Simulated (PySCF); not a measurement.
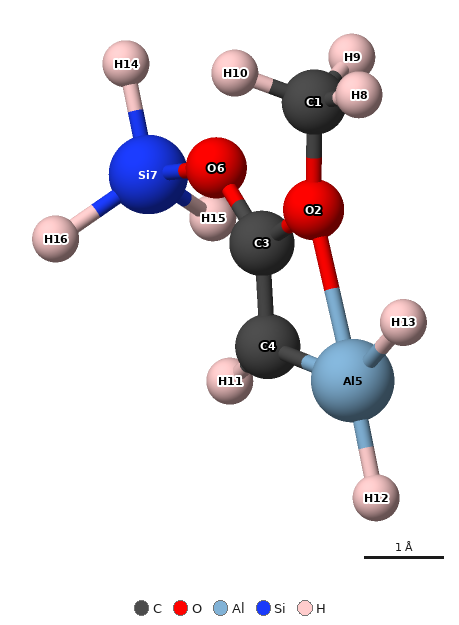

Fig. 1: The structure as given in the input (ball-and-stick view, seen at a tilt; atoms are numbered from 1 in the order of the input). Sticks mark near contacts.

# C$_{3}$H$_{9}$AlO$_{2}$Si: NMR shielding calculation

The run: NMR shielding calculation of C$_{3}$H$_{9}$AlO$_{2}$Si. Method and program: GIAO PBE0/pcSseg-1 NMR shielding, non-relativistic, gas phase (PySCF 2.14.0).

The geometry comes from this level: GFN2-xTB. It belongs to a series of runs on one base structure; here: H on C replaced by OCH3. Figures and captions count atoms from 1; the log counts them from 0 in places.

### Log
```
coarse grid: 14264 points
cycle   1  E = -801.2845397820  dE =  8.834e-01  |g| = 7.876e-01  |ddm| = 3.583e+00
cycle   2  E = -801.2049682390  dE =  7.957e-02  |g| = 1.021e+00  |ddm| = 1.178e+00
cycle   3  E = -801.4028742443  dE = -1.979e-01  |g| = 7.232e-02  |ddm| = 6.933e-01
cycle   4  E = -801.4037943713  dE = -9.201e-04  |g| = 3.445e-02  |ddm| = 8.169e-02
cycle   5  E = -801.4040499730  dE = -2.556e-04  |g| = 1.052e-02  |ddm| = 3.630e-02
cycle   6  E = -801.4040680587  dE = -1.809e-05  |g| = 4.345e-03  |ddm| = 9.969e-03
cycle   7  E = -801.4040725585  dE = -4.500e-06  |g| = 6.995e-04  |ddm| = 4.196e-03
final grid: 128208 points
cycle   8  E = -801.4649459313  dE = -1.580e-05  |g| = 1.236e-02  |ddm| = 2.297e-02
cycle   9  E = -801.4649071083  dE =  3.882e-05  |g| = 1.902e-02  |ddm| = 1.814e-02
cycle  10  E = -801.4649724561  dE = -6.535e-05  |g| = 1.988e-03  |ddm| = 1.246e-02
cycle  11  E = -801.4649734436  dE = -9.876e-07  |g| = 2.842e-04  |ddm| = 1.878e-03
cycle  12  E = -801.4649734588  dE = -1.515e-08  |g| = 9.998e-05  |ddm| = 2.667e-04
cycle  13  E = -801.4649734610  dE = -2.267e-09  |g| = 2.661e-05  |ddm| = 9.017e-05
cycle  14  E = -801.4649734612  dE = -1.169e-10  |g| = 1.067e-05  |ddm| = 2.357e-05
```

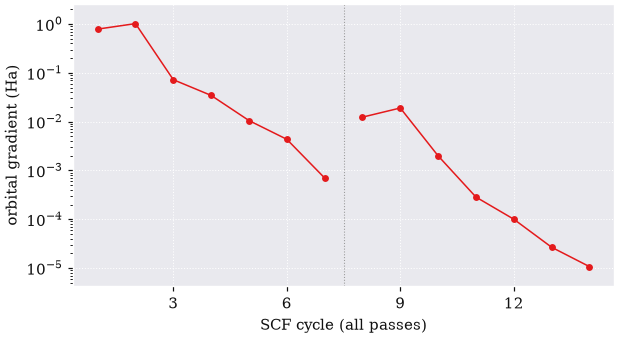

Fig. 2: Convergence of the self-consistent field: orbital gradient against the SCF cycle. The dotted line marks the change from a coarse to the final integration grid. The first 7 cycles use a coarse grid, the final grid takes over at cycle 8, and the field converges after 14 cycles in all.

```
converged SCF energy = -801.4649734612

GIAO shielding tensors (ppm)
atom      isotropic    diamagn.    paramagn.     s11        s22        s33       span
  0 C      135.360     244.330    -108.970    106.659    119.166    180.255     73.596
  1 O      216.677     403.675    -186.998    138.703    170.721    340.608    201.905
  2 C       14.710     253.536    -238.826   -105.497     67.080     82.547    188.045
  3 C      104.017     257.794    -153.777     25.465    122.076    164.511    139.047
  4 Al     321.796     793.376    -471.580    238.649    281.747    444.992    206.343
  5 O      226.488     403.167    -176.678    129.986    256.890    292.590    162.605
  6 Si     386.334     880.694    -494.361    348.171    353.039    457.791    109.620
  7 H       28.073      29.116      -1.043     24.080     26.417     33.722      9.642
  8 H       28.152      30.117      -1.965     24.399     26.171     33.886      9.487
  9 H       28.154      30.123      -1.970     24.406     26.178     33.877      9.471
 10 H       27.504      32.545      -5.041     25.135     26.080     31.297      6.162
 11 H       26.221      28.341      -2.120     23.623     24.323     30.717      7.093
 12 H       26.002      29.571      -3.569     22.595     27.088     28.323      5.727
 13 H       26.836      29.492      -2.656     23.039     25.717     31.753      8.713
 14 H       26.691      29.535      -2.844     23.633     25.025     31.416      7.783
 15 H       26.693      29.541      -2.848     23.637     25.029     31.413      7.776
```

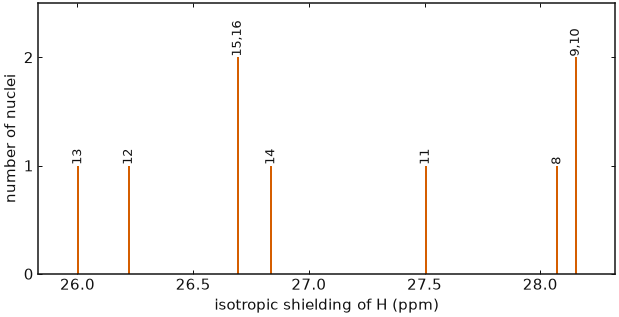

Fig. 3: Isotropic shieldings of the hydrogen nuclei in this fixed geometry, labelled by atom number; shielding grows to the right, so chemical shift grows to the left. The least shielded is H13 (26.0 ppm), the most shielded H10 (28.2 ppm).

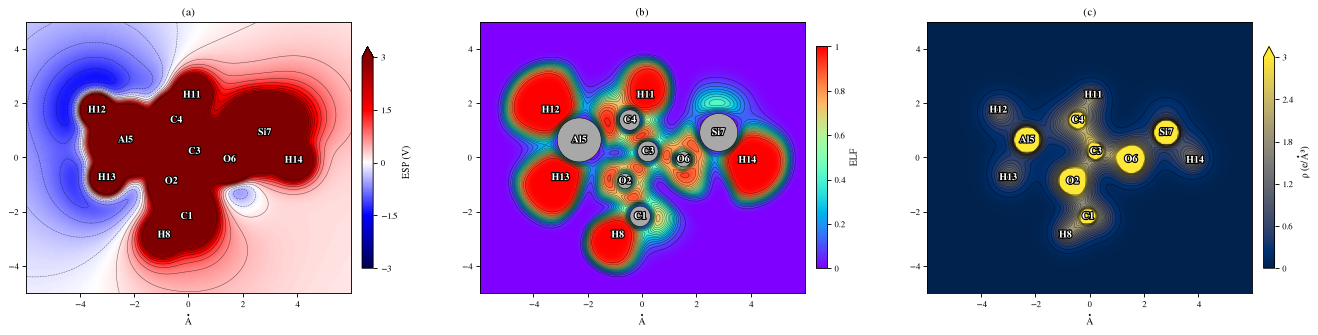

Fig. 4: (a) electrostatic potential; (b) ELF; (c) electron density on the plane of atoms C4, Al5 and H12. Grey discs, where drawn, cover atomic cores. C–C (1.33 Å): ρ at the midpoint is about 2.3 e/Å³; the ELF peaks at about 0.90 between the atoms; a double or triple bond. Si–O (1.64 Å): ρ is about 1.1 e/Å³ halfway; the ELF peaks at about 0.85 between the atoms (a shared but strongly polarised pair). Al–O (2.27 Å): ρ at the midpoint is about 0.22 e/Å³, with its minimum of 0.18 e/Å³ about 1.0 Å from Al; the ELF is about 0.20 at the midpoint (two separate closed shells).

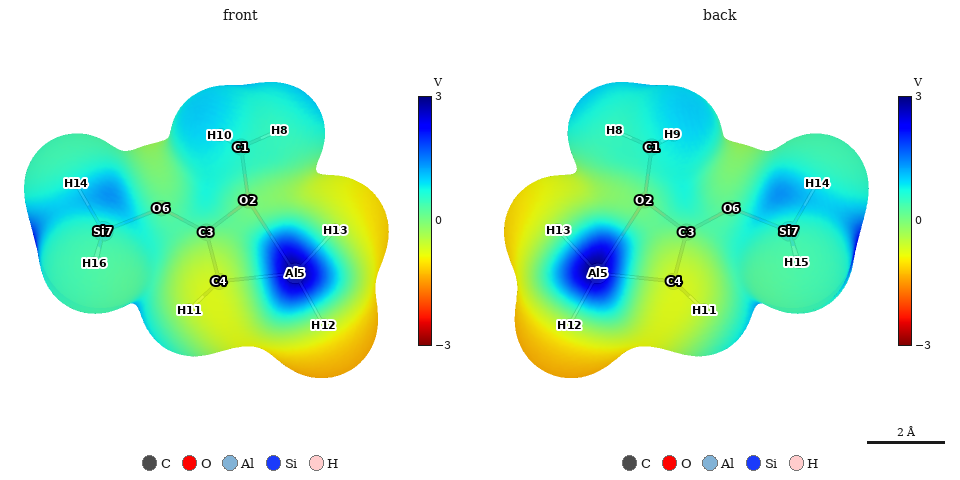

Fig. 5: The molecular electrostatic potential painted on the density surface at 0.002 e/bohr³, seen face on and from behind; red is negative and blue positive.

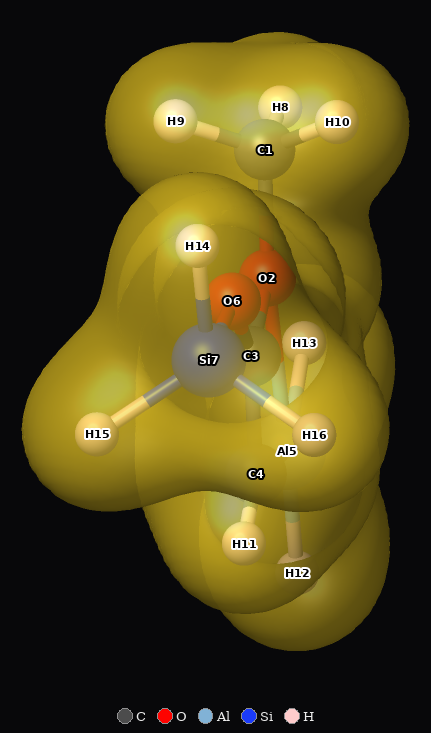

Fig. 6: Isosurface of the total electron density at 0.1 e/Å³ (yellow), seen at an oblique angle. At this value the surface is in one piece. On the grid the lowest density along these lines, outside the cores, is 2.3 e/Å³ (C–C, 1.33 Å), 2 e/Å³ (C–O, 1.34 Å), 0.94 e/Å³ (Si–O, 1.64 Å) and 0.53 e/Å³ (C–Al, 2.00 Å).

The run was set up as follows.

### The input
```
{"job": {"kind": "nmr", "xc": "PBE0", "basis": "pcSseg-1"}, "charge": 0, "multiplicity": 1}
C      0.155192     2.064956    -0.583244
O      0.772513     0.797548    -0.516693
C      0.079708    -0.263003     0.032131
C      0.791991    -1.388996     0.029931
Al     2.460994    -0.689396    -0.820039
O     -1.153191     0.028787     0.456540
Si    -2.284518    -0.924930     1.154283
H      0.885032     2.728384    -1.043301
H     -0.750497     2.024334    -1.194827
H     -0.099825     2.426873     0.416769
H      0.339855    -2.283901     0.438083
H      3.536154    -1.770982    -0.996996
H      3.011591     0.658575    -1.368220
H     -3.326696     0.076451     1.323280
H     -2.650874    -2.011291     0.247138
H     -1.775027    -1.464464     2.413754
```

The first line tells a small driver script what to run in PySCF; the rest is the geometry in Å.

Command:
```bash
OMP_NUM_THREADS=1 python <driver script> task.json out
```

### Results in brief

```tsv
quantity	value
outcome	converged
total energy	−801.464973 hartree
HOMO	−6.55 eV
LUMO	−0.99 eV
dipole moment	4.62 D
isotropic shielding, C	14.7 to 135.4 ppm
isotropic shielding, O	216.7 to 226.5 ppm
isotropic shielding, Al	321.8 ppm
isotropic shielding, Si	386.3 ppm
isotropic shielding, H	26.0 to 28.2 ppm
hardware	1 CPU thread, shared host
wall time	95 s
peak memory	0.82 GiB
```

Hardware: one thread of Intel Xeon at 2.5 GHz. The machine was shared with other jobs.
